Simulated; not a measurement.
## Run report: C4H8Cl2, energy and gradient calculation

The run: energy and gradient calculation of C4H8Cl2, SMILES CCC(Cl)CCl. Method and program: B3LYP/6-31G*, RKS.

The geometry comes from this level: PBE0-D4/def2-TZVP. Figures and captions count atoms from 1; the log counts them from 0 in places.

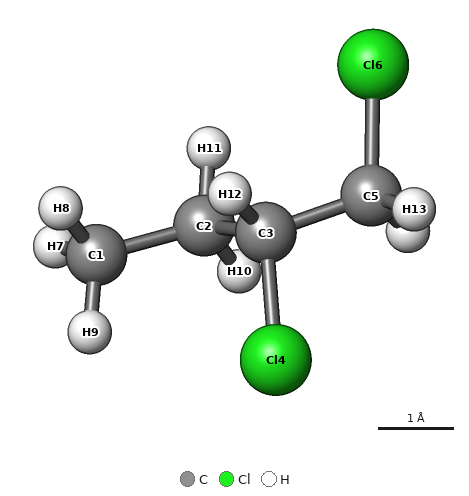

Fig. 1: The input geometry (ball-and-stick view, seen at a tilt; atoms are numbered from 1 in the order of the input). Bond lengths as drawn: C–C 1.51 to 1.52 Å, C–Cl 1.78 to 1.80 Å and C–H 1.09 Å.

Results in brief

- outcome: converged
- total energy: −1077.648309 hartree
- basis functions: 114
- largest force: 0.746 eV/Å
- SCF solution under orbital rotations: stable
- HOMO: −8.15 eV
- LUMO: 0.24 eV
- dipole moment: 0.70 D
- hardware: 4 threads of Arm Neoverse V1, 24 GiB of memory available, shared host
- wall time: 6.9 s (CPU time 26 s)
- peak memory: 0.56 GiB

Input file
```yaml
crystal:
  periodic: [false, false, false]
  atoms:
    - {symbol: C, position_ang: [-1.929300, 0.107450, 0.342320]}
    - {symbol: C, position_ang: [-0.522780, 0.571810, 0.016290]}
    - {symbol: C, position_ang: [0.485400, -0.551970, -0.082940]}
    - {symbol: Cl, position_ang: [0.100560, -1.621490, -1.478900]}
    - {symbol: C, position_ang: [1.911460, -0.090770, -0.295280]}
    - {symbol: Cl, position_ang: [2.519050, 0.775150, 1.141160]}
    - {symbol: H, position_ang: [-2.605720, 0.959520, 0.429820]}
    - {symbol: H, position_ang: [-1.953380, -0.434840, 1.291410]}
    - {symbol: H, position_ang: [-2.318500, -0.554400, -0.433290]}
    - {symbol: H, position_ang: [-0.510490, 1.133660, -0.923430]}
    - {symbol: H, position_ang: [-0.163860, 1.250510, 0.796450]}
    - {symbol: H, position_ang: [0.435480, -1.196100, 0.797050]}
    - {symbol: H, position_ang: [2.572600, -0.938890, -0.457600]}
    - {symbol: H, position_ang: [1.979500, 0.590360, -1.143080]}
basis:
  gaussian:
    orbitals: "6-31G*"
magnetization:
  spin_polarized: false
  initial_magnetization: 0
hamiltonian:
  xc: {name: B3LYP}
accuracy: high
output: {forces: true, orbitals: {seedname: orbitals}}
```

Command:
```bash
dft run job.yaml --threads 4 --pin off --max-ram 12180MiB --events-out events.jsonl --progress --plain --runs-dir runs
```

The program's output
```
Functional definition: B3LYP
  name "B3LYP"
  parameter a0 = 0.2
  parameter ax = 0.72
  parameter ac = 0.81
  exchange = (1 - a0 - ax)*slater_x + ax*b88_x + a0*exact_x
  correlation = (1 - ac)*vwn_rpa_c + ac*lyp_c
2714 factors; integrals over basis functions are off by at most 7.6e-9 eV
mean field evaluation 1: about -29318.3852 eV, gradient 4.9e1 eV
mean field evaluation 2: about -29315.8644 eV, gradient 5.7e1 eV
mean field evaluation 4: about -29324.0986 eV, gradient 2.6e0 eV
mean field evaluation 8: about -29324.3043 eV, gradient 1.7e-1 eV
mean field evaluation 16: about -29324.3043 eV, gradient 7.5e-5 eV
mean field -29324.30434359 eV, -1077.6483078996 hartree, gradient 6.2e-8 eV, S^2 0.000000; 0 other end points of the search recorded, 0 dependent functions left out
the calculation of the forces begins
reference -29324.30438553 eV, -1077.6483094409 hartree; 33, 33 occupied and 81, 81 virtual orbitals, 2714 factors
Total energy: -29324.30438553 eV, -1077.6483094409 hartree
Atom 0 at    -1.929300     0.107450     0.342320 Å, force    -0.244815    -0.046349     0.048949 eV/Å
Atom 1 at    -0.522780     0.571810     0.016290 Å, force     0.016929     0.278206     0.005953 eV/Å
Atom 2 at     0.485400    -0.551970    -0.082940 Å, force     0.032451    -0.029766     0.335258 eV/Å
Atom 3 at     0.100560    -1.621490    -1.478900 Å, force    -0.148576    -0.468985    -0.561421 eV/Å
Atom 4 at     1.911460    -0.090770    -0.295280 Å, force     0.134210    -0.137351    -0.355266 eV/Å
Atom 5 at     2.519050     0.775150     1.141160 Å, force     0.316937     0.343090     0.550961 eV/Å
Atom 6 at    -2.605720     0.959520     0.429820 Å, force    -0.084851     0.092616     0.012690 eV/Å
Atom 7 at    -1.953380    -0.434840     1.291410 Å, force    -0.022431    -0.059724     0.105558 eV/Å
Atom 8 at    -2.318500    -0.554400    -0.433290 Å, force    -0.065169    -0.055494    -0.061282 eV/Å
Atom 9 at    -0.510490     1.133660    -0.923430 Å, force    -0.009751     0.072896    -0.076185 eV/Å
Atom 10 at    -0.163860     1.250510     0.796450 Å, force    -0.011935     0.069951     0.058532 eV/Å
Atom 11 at     0.435480    -1.196100     0.797050 Å, force     0.005374    -0.021254     0.078268 eV/Å
Atom 12 at     2.572600    -0.938890    -0.457600 Å, force     0.066126    -0.061143    -0.048010 eV/Å
Atom 13 at     1.979500     0.590360    -1.143080 Å, force     0.015501     0.023306    -0.094006 eV/Å
Dipole moment:    -0.118217     0.084610     0.009882 e Å
```

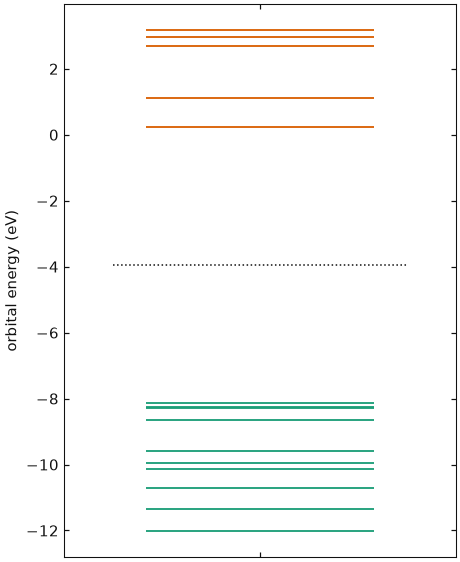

Fig. 2: Orbital energies near the frontier; the dotted line parts filled from empty levels, and levels within 0.02 eV of each other stand side by side. Highest filled −8.15 eV, lowest empty 0.24 eV, 8.39 eV apart.

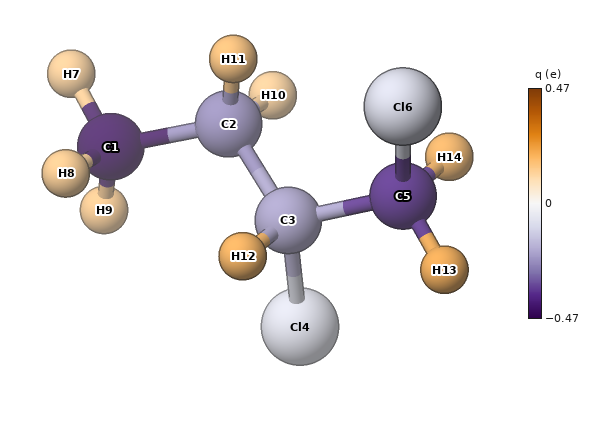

Fig. 3: Mulliken charges, as the colour of each atom (ball-and-stick view, seen at a tilt; atoms are numbered from 1 in the order of the input). By element: C −0.45 to −0.21, Cl −0.08 to −0.07 and H +0.15 to +0.21 e.
